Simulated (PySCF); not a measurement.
## Electronic structure of C5H9FS3Si in real space

```
atom    x (Å)    y (Å)    z (Å)
   C  -2.4577   0.5614  -0.3378
   C  -1.7689  -0.6836   0.0923
   S  -2.5943  -1.9135   0.7726
   C  -0.2955  -0.7750  -0.0341
  Si   0.4631  -0.1660   1.6374
   S   2.5848  -0.4322   1.4766
   C   2.8713   0.2891  -0.1771
   S   2.0273  -0.5307  -1.5537
   C   0.3020  -0.0169  -1.2069
   F   0.2783   1.3380  -0.9852
   H  -2.0117   1.4319   0.1437
   H  -3.5147   0.5108  -0.0901
   H  -2.3573   0.7013  -1.4153
   H  -0.0129  -1.8262  -0.1413
   H   0.1394   1.2491   1.7967
   H   0.0494  -1.0483   2.7074
   H   3.9336   0.1801  -0.3788
   H   2.5920   1.3398  -0.1708
   H  -0.2380  -0.1999  -2.1430
```

Geometry: GFN2-xTB.

Method: PBE0/pcSseg-1, SCF density, gas phase, non-relativistic in PySCF.

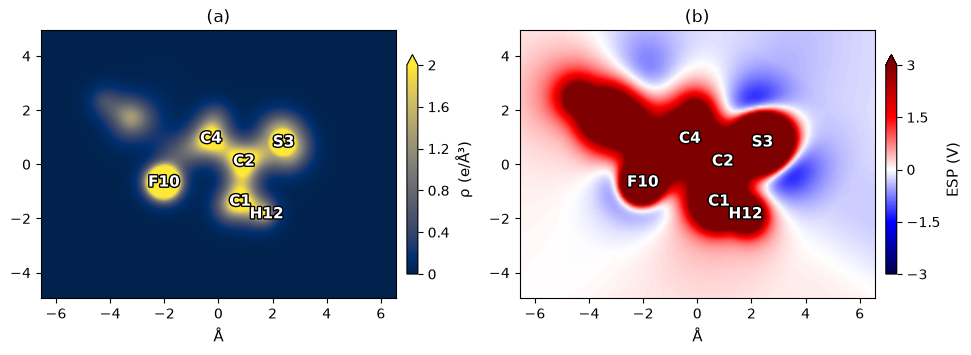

Figure 1. (a) electron density; (b) electrostatic potential on the plane of atoms S3, C2 and C4.

Describe what can be read from this map.

Answer.
- The plane passes through C, S, F and H nuclei.
- C–C (1.48 Å): ρ is about 1.8 e/Å³ halfway.
- C–S (1.63 Å): ρ at the midpoint is about 1.6 e/Å³.
- C–H (1.09 Å): ρ is about 2 e/Å³ halfway.
- In this plane, outside the dense part of the molecule, the potential is most negative (−1.2 V) near S3.

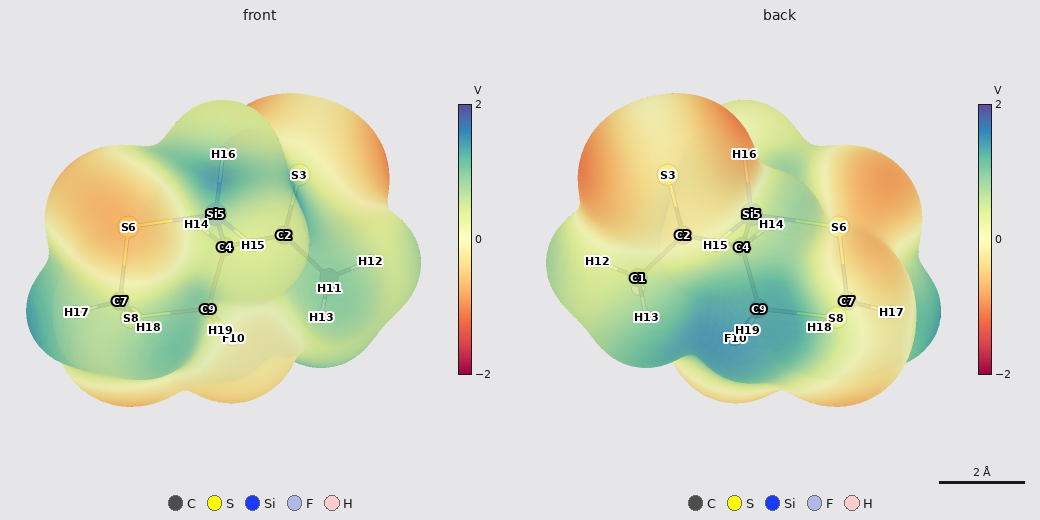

Figure 2. The electrostatic potential painted on the density surface at 0.002 e/bohr³, seen from the front and from behind; the colour scale runs from red (negative) to blue (positive).

Where is the surface potential most negative and most positive?

Answer. The most negative region (about −1.0 V, or −23 kcal/mol for a unit charge) lies over S3, the most positive (about +1.5 V, or +35 kcal/mol for a unit charge) over Si5, H13 and H19.

The PBE0/pcSseg-1 NMR shielding run behind this (19 atoms in its input) took 2.4 min (wall time) on one thread of Arm Neoverse N1, with a peak memory of 1.1 GiB. The host was shared with other jobs.
